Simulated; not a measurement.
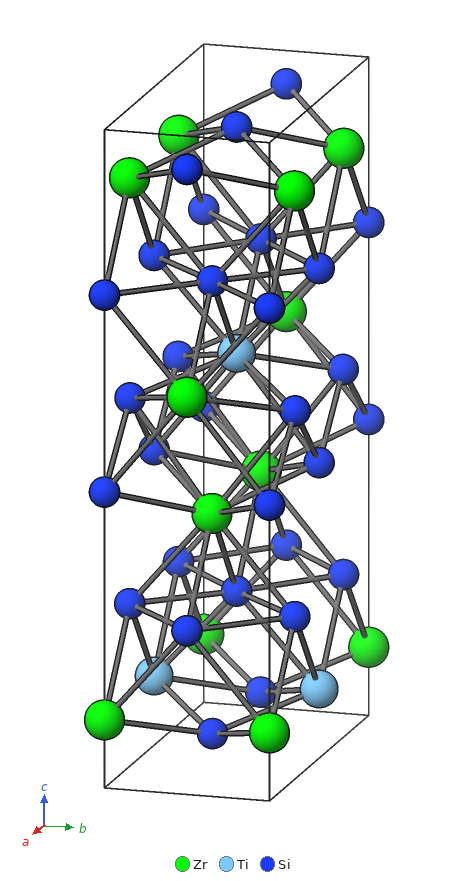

Ball-and-stick drawing of the structure, looking slightly off an axis. The frame is the conventional unit cell; atoms at its boundary are shown with their periodic copies.

Zr$_{3}$TiSi$_{8}$, space group Amm2 (No. 38), a = 7.305 Å, b = 3.670 Å, c = 14.521 Å, α = 90.00°, β = 90.00°, γ = 90.00°. The starting point was a structure type filled with these elements by a generator (whether the compound takes this form wasn't checked). Earlier steps of the study may have refined or changed the cell and positions. It went into a calculation with the program.

This one geometry was computed with an electronic-structure code (DFT, plane waves, PAW) at three levels of theory: PBEsol, r2SCAN and PBE.

**Which level gives the highest pressure at this volume, and what does that say about its equilibrium volume?**

Highest: PBE (0.0 GPa), which points to the largest equilibrium volume. Lowest, with the smallest volume: PBEsol (-3.7 GPa). Levels within 0.5 GPa of each other can't be told apart.

**How does the band gap change with the level of theory?**

All levels give a metal.

**Collect the results in a table.**

| level | cutoff (eV) | k-mesh of the run's cell | gap (eV) | pressure (GPa) |
| --- | --- | --- | --- | --- |
| PBEsol | 420 | 6×10×10 | metal | -3.7 |
| r2SCAN | 500 | 6×10×10 | metal | -1.0 |
| PBE | 420 | 6×10×10 | metal | 0.0 |

Gaps are taken on the k-mesh, the band path or extra points of each run.

Wall-clock times with 12 atoms in the input: PBE single point, 1.8 min; PBEsol single point, 2.3 min; r2SCAN single point, 4 min. They ran on 4 threads of Intel Xeon Platinum 8259CL (Skylake/Cascade Lake). Launch command: `dft run input.yaml --threads 4 --pin off --max-ram 8192MiB --backend cpu --events-out ev --progress --plain --runs-dir out`. This isn't a like-for-like benchmark. The hosts were shared with other jobs. The program was a development build.
